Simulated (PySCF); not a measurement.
```xyz
18

C    -3.2509   -1.4661   -0.4915
C    -2.5905   -0.3185   -0.4637
Si   -0.7398   -0.1235   -0.7655
C    -0.0273    0.7917    0.7724
Si    1.7548    1.3900    0.6466
C     2.8129   -0.1754    0.1781
F     2.6740   -0.5296   -1.1185
F     4.1357    0.0059    0.3706
F     2.4836   -1.2716    0.8951
H    -2.7517   -2.3991   -0.6956
H    -4.3137   -1.5334   -0.3126
H    -3.1541    0.5844   -0.2549
H    -0.5230    0.7212   -1.9481
H    -0.1064   -1.4320   -0.9116
H    -0.6608    1.6502    0.9947
H    -0.1159    0.1228    1.6307
H     2.0174    2.3264   -0.4445
H     2.3469    1.8430    1.9068
```

Geometry: GFN2-xTB.

The calculation used PBE0/pcSseg-1, SCF density, gas phase, non-relativistic (PySCF 2.14.0).

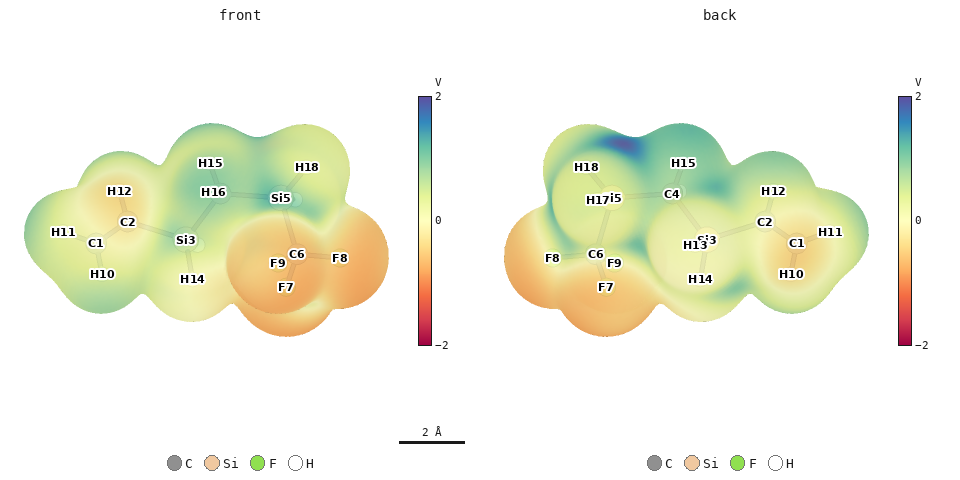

C₄H₉F₃Si₂. The molecular electrostatic potential painted on the density surface at 0.002 e/bohr³, seen from the front and from behind; the colour scale runs from red (negative) to blue (positive).

Q: Describe the electrostatic potential map.

A: The most negative region (about −0.8 V, or −18 kcal/mol for a unit charge) lies over F7, F8 and F9, the most positive (about +1.7 V, or +39 kcal/mol for a unit charge) over Si5.

Timing: the PBE0/pcSseg-1 NMR shielding run behind this (18 atoms in its input) took 2.7 min of wall time on one thread of Intel Xeon at 2.5 GHz, with a peak memory of 0.87 GiB. The host was shared with other jobs.
